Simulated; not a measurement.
Run report: CH8ClNOSi, nudged elastic band (part 1 of 2)

System: CH8ClNOSi.
Method: RKS PBE0-D4/6-31G*.

The run did not end well. One setting was made poor on purpose. It belongs to a series of runs on one base structure; here: band between the two ends.

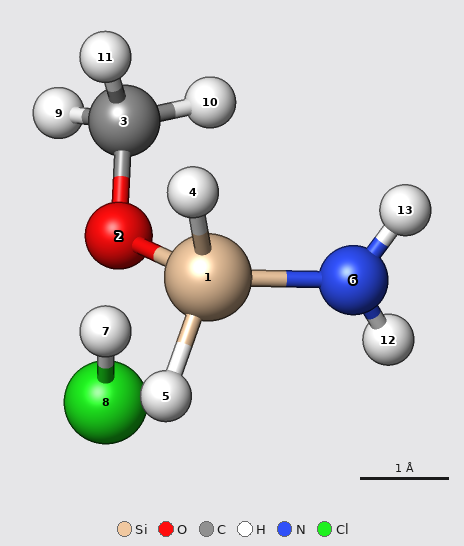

Figure 1. The structure as given in the input (ball-and-stick view, seen at a tilt; atoms are numbered from 1 in the order of the input). Bond lengths as drawn: Cl–H 1.32 Å, C–H 1.09 to 1.10 Å, C–O 1.42 Å, H–N 1.01 Å, H–Si 1.48 to 1.49 Å, N–Si 1.71 Å and O–Si 1.69 Å.

What the run reported:

- outcome: not converged
- barrier, forward (band not converged): 0.794 eV
- barrier, backward: 0.856 eV
- hardware: 2 threads of AMD EPYC (Zen 3), 16 GiB of memory available, shared host
- wall time: 17 min (CPU time 32 min)
- peak memory: 0.26 GiB

Diagnosis:

The run did not converge: “NEB band did not converge after 29 iterations: max|band force component| = 1.27e-1 eV/Å (threshold 5.0e-2); raise `neb.max_iterations` in a new run, which can start from the last band evaluated (`neb.initial_path`, with `crystal.atoms` and `neb.final_atoms` set to its first and last images), add images, or start from endpoints closer to local minima …” Its last values are not results. A deliberately poor setting: straight start.

The input:
```yaml
crystal:
  periodic: [false, false, false]
  atoms:
    - { symbol: Si, position_ang: [-1.205748, -0.243061, 0.283148] }
    - { symbol: O, position_ang: [0.326583, 0.250456, 0.786842] }
    - { symbol: C, position_ang: [1.459674, -0.573437, 0.561053] }
    - { symbol: H, position_ang: [-1.44611, -1.587722, 0.87038] }
    - { symbol: H, position_ang: [-2.068808, 0.831773, 0.815978] }
    - { symbol: "N", position_ang: [-1.435115, -0.401374, -1.402538] }
    - { symbol: H, position_ang: [0.72318, 1.859358, 0.437109] }
    - { symbol: Cl, position_ang: [1.05819, 3.074558, 0.035178] }
    - { symbol: H, position_ang: [2.334681, -0.065507, 0.974831] }
    - { symbol: H, position_ang: [1.622482, -0.742381, -0.510633] }
    - { symbol: H, position_ang: [1.339979, -1.540432, 1.065156] }
    - { symbol: H, position_ang: [-1.46283, 0.39833, -2.019372] }
    - { symbol: H, position_ang: [-1.246258, -1.26056, -1.897131] }
basis:
  gaussian: { orbitals: "6-31G*" }
hamiltonian:
  xc: pbe0
  dispersion: d4
neb:
  order_check: false
  images: 7
  f_tol: 0.05
  max_iterations: 29
  initial_path: linear
  final_atoms:
    - { symbol: Si, position_ang: [-2.09169994, 0.31510642, 0.32072128] }
    - { symbol: O, position_ang: [1.34431, 0.80287151, -0.52385635] }
    - { symbol: C, position_ang: [2.15476502, -0.25500983, -0.0489713] }
    - { symbol: H, position_ang: [-3.30629419, -0.41467752, 0.75325866] }
    - { symbol: H, position_ang: [-2.37615435, 1.67495816, -0.1907266] }
    - { symbol: "N", position_ang: [-1.27050938, -0.59595295, -0.86289683] }
    - { symbol: H, position_ang: [0.9926081, 1.25830939, 0.25506058] }
    - { symbol: Cl, position_ang: [-0.97170201, 0.66706844, 2.07007939] }
    - { symbol: H, position_ang: [3.00889195, 0.11286976, 0.53643217] }
    - { symbol: H, position_ang: [2.54194187, -0.77796119, -0.92735682] }
    - { symbol: H, position_ang: [1.58875368, -0.9695357, 0.56606013] }
    - { symbol: H, position_ang: [-0.37658181, -0.2149105, -1.17139637] }
    - { symbol: H, position_ang: [-1.23842895, -1.60313501, -0.77640694] }
```

Run as:
```bash
dft run input.yaml --threads 2 --pin off --max-ram 3072MiB --backend cpu --events-out ev --progress --plain --runs-dir out
```

The program's output:
```
Engine: dft, x86_64-unknown-linux-gnu
Functional definition: PBE0
  parameter a = 0.25
  parameter kappa = 0.804
  parameter beta = 0.06672455060314922
  exchange = (1 - a)*pbe_x(kappa = kappa, mu = beta*pi^2/3) + a*exact_x
  correlation = pbe_c(beta = beta)
1098 factors; integrals over basis functions are off by at most 6.7e-4 eV
mean field evaluation 1: about -25085.5993 eV, gradient 6.0e1 eV
mean field evaluation 2: about -25079.8063 eV, gradient 7.9e1 eV
mean field evaluation 4: about -25092.4551 eV, gradient 2.9e0 eV
mean field evaluation 8: about -25092.4933 eV, gradient 5.3e-2 eV
mean field -25092.49331669 eV, -922.1321210856 hartree, gradient 1.5e-5 eV, S^2 0.000000; 0 other end points of the search recorded, 0 dependent functions left out
the calculation of the forces begins
reference -25092.49334272 eV, -922.1321220422 hartree; 30, 30 occupied and 69, 69 virtual orbitals, 1098 factors
1098 factors; integrals over basis functions are off by at most 6.3e-4 eV
mean field evaluation 16: about -25085.4170 eV, gradient 6.1e1 eV
mean field -25092.55694969 eV, -922.1344595553 hartree, gradient 4.3e-5 eV, S^2 0.000000; 0 other end points of the search recorded, 0 dependent functions left out
[... from here on the field's lines of each further geometry are left out, up to the last ...]
NEB iter   1: max|band force component| = 4.798e0 eV/Å  barrier→ = 4.2016 eV  barrier← = 4.2629 eV  Δτ_max = 0.2000 Å  (241 SCF iters)
NEB iter   2: max|band force component| = 2.979e0 eV/Å  barrier→ = 2.7724 eV  barrier← = 2.8338 eV  Δτ_max = 0.2000 Å  (205 SCF iters)
NEB iter   3: max|band force component| = 6.666e0 eV/Å  barrier→ = 2.0133 eV  barrier← = 2.0746 eV  Δτ_max = 0.1017 Å  (207 SCF iters)
NEB iter   4: max|band force component| = 1.252e0 eV/Å  barrier→ = 1.6900 eV  barrier← = 1.7514 eV  Δτ_max = 0.2000 Å  (200 SCF iters)
NEB iter   5: max|band force component| = 9.379e-1 eV/Å  barrier→ = 1.2315 eV  barrier← = 1.2928 eV  Δτ_max = 0.2000 Å  (196 SCF iters)
NEB iter   6: max|band force component| = 6.550e-1 eV/Å  barrier→ = 1.0016 eV  barrier← = 1.0629 eV  Δτ_max = 0.2000 Å  (198 SCF iters)
NEB iter   7: max|band force component| = 1.249e0 eV/Å  barrier→ = 1.0133 eV  barrier← = 1.0746 eV  Δτ_max = 0.1004 Å  (195 SCF iters)
NEB iter   8: max|band force component| = 1.054e0 eV/Å  barrier→ = 0.9768 eV  barrier← = 1.0381 eV  Δτ_max = 0.1006 Å  (200 SCF iters)
NEB iter   9: max|band force component| = 7.050e-1 eV/Å  barrier→ = 0.9249 eV  barrier← = 0.9863 eV  Δτ_max = 0.1007 Å  (197 SCF iters)
NEB iter  10: max|band force component| = 4.438e-1 eV/Å  barrier→ = 0.8877 eV  barrier← = 0.9491 eV  CI = image 5  Δτ_max = 0.1005 Å  (192 SCF iters)
NEB iter  11: max|band force component| = 5.012e-1 eV/Å  barrier→ = 0.9017 eV  barrier← = 0.9630 eV  CI = image 5  Δτ_max = 0.0506 Å  (192 SCF iters)
NEB iter  12: max|band force component| = 3.157e-1 eV/Å  barrier→ = 0.9029 eV  barrier← = 0.9642 eV  CI = image 5  Δτ_max = 0.0502 Å  (193 SCF iters)
NEB iter  13: max|band force component| = 2.196e-1 eV/Å  barrier→ = 0.8947 eV  barrier← = 0.9560 eV  CI = image 5  Δτ_max = 0.0504 Å  (192 SCF iters)
NEB iter  14: max|band force component| = 1.747e-1 eV/Å  barrier→ = 0.8846 eV  barrier← = 0.9460 eV  CI = image 5  Δτ_max = 0.0502 Å  (193 SCF iters)
NEB iter  15: max|band force component| = 1.600e-1 eV/Å  barrier→ = 0.8729 eV  barrier← = 0.9343 eV  CI = image 5  Δτ_max = 0.1006 Å  (193 SCF iters)
NEB iter  16: max|band force component| = 2.032e-1 eV/Å  barrier→ = 0.8524 eV  barrier← = 0.9137 eV  CI = image 5  Δτ_max = 0.0501 Å  (192 SCF iters)
NEB iter  17: max|band force component| = 1.743e-1 eV/Å  barrier→ = 0.8443 eV  barrier← = 0.9057 eV  CI = image 5  Δτ_max = 0.0502 Å  (192 SCF iters)
NEB iter  18: max|band force component| = 1.561e-1 eV/Å  barrier→ = 0.8380 eV  barrier← = 0.8993 eV  CI = image 5  Δτ_max = 0.0501 Å  (186 SCF iters)
NEB iter  19: max|band force component| = 1.390e-1 eV/Å  barrier→ = 0.8323 eV  barrier← = 0.8936 eV  CI = image 5  Δτ_max = 0.0501 Å  (194 SCF iters)
NEB iter  20: max|band force component| = 9.854e-2 eV/Å  barrier→ = 0.8294 eV  barrier← = 0.8908 eV  CI = image 5  Δτ_max = 0.0502 Å  (175 SCF iters)
NEB iter  21: max|band force component| = 3.104e-1 eV/Å  barrier→ = 0.8323 eV  barrier← = 0.8937 eV  CI = image 5  Δτ_max = 0.0250 Å  (181 SCF iters)
NEB iter  22: max|band force component| = 2.901e-1 eV/Å  barrier→ = 0.8305 eV  barrier← = 0.8919 eV  CI = image 5  Δτ_max = 0.0499 Å  (174 SCF iters)
NEB iter  23: max|band force component| = 1.068e-1 eV/Å  barrier→ = 0.8270 eV  barrier← = 0.8884 eV  CI = image 5  Δτ_max = 0.0672 Å  (173 SCF iters)
NEB iter  24: max|band force component| = 1.209e-1 eV/Å  barrier→ = 0.8234 eV  barrier← = 0.8848 eV  CI = image 5  Δτ_max = 0.0336 Å  (180 SCF iters)
NEB iter  25: max|band force component| = 1.213e-1 eV/Å  barrier→ = 0.8214 eV  barrier← = 0.8827 eV  CI = image 5  Δτ_max = 0.0673 Å  (180 SCF iters)
NEB iter  26: max|band force component| = 8.681e-2 eV/Å  barrier→ = 0.8169 eV  barrier← = 0.8782 eV  CI = image 5  Δτ_max = 0.1346 Å  (185 SCF iters)
NEB iter  27: max|band force component| = 1.166e-1 eV/Å  barrier→ = 0.8063 eV  barrier← = 0.8676 eV  CI = image 5  Δτ_max = 0.0673 Å  (183 SCF iters)
NEB iter  28: max|band force component| = 1.151e-1 eV/Å  barrier→ = 0.8002 eV  barrier← = 0.8615 eV  CI = image 5  Δτ_max = 0.0674 Å  (182 SCF iters)
the calculation of the forces begins
reference -25091.96544511 eV, -922.1127221626 hartree; 30, 30 occupied and 69, 69 virtual orbitals, 1098 factors
these checks for a lower state are left out or cut short: starts, cluster_reference, orbital_swaps, neighbouring_geometries, increment
1098 factors; integrals over basis functions are off by at most 7.0e-4 eV
mean field -25092.47608422 eV, -922.1314878039 hartree, gradient 1.0e-5 eV, S^2 0.000000; 0 other end points of the search recorded, 0 dependent functions left out
the calculation of the forces begins
reference -25092.47610884 eV, -922.1314887088 hartree; 30, 30 occupied and 69, 69 virtual orbitals, 1098 factors
NEB iter  29: max|band force component| = 1.275e-1 eV/Å  barrier→ = 0.7941 eV  barrier← = 0.8555 eV  CI = image 5  Δτ_max = 0.0674 Å  (182 SCF iters)
```

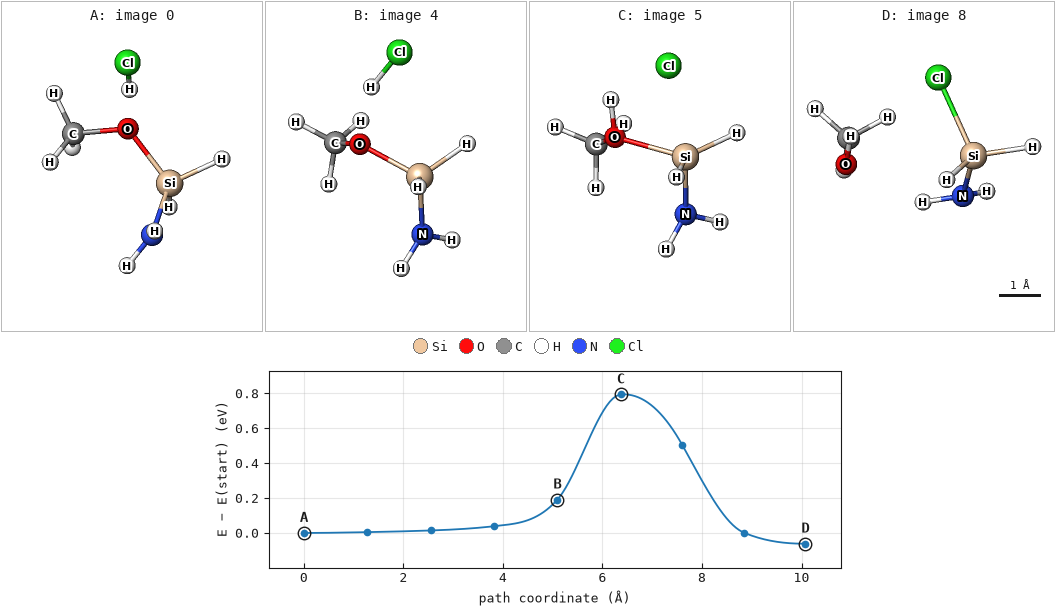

Figure 2. Images of the last band (counted from 0; ball-and-stick, seen at a tilt) above the energy along the path; the line is a cubic interpolation that uses the forces. The highest image is number 5, 0.794 eV above the start and 0.855 eV above the end (the climbing image); the end lies 0.061 eV below the start. The path is 10.08 Å long. The band had not converged after 29 iterations.
